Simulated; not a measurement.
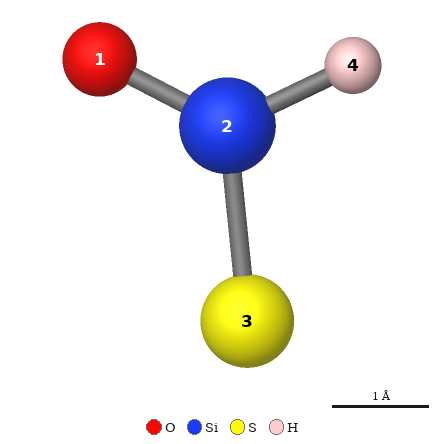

The atoms are numbered. The species is neutral and a spin doublet. The geometry was computed by an optimisation with PBE0-D4/def2-TZVP. No frequency run is at hand to confirm it as a minimum.

Describe the coordination of atom 2.

Si2 has 3 neighbours (O1 at 1.52, S3 at 2.07, H4 at 1.48 Å); the arrangement is trigonal planar.

Time and hardware: the PBE0-D4/def2-TZVP run behind this (4 atoms in its input) needed 13 s (wall time) on 2 threads of AMD EPYC 9R45. The host was shared, and the program was a development build.
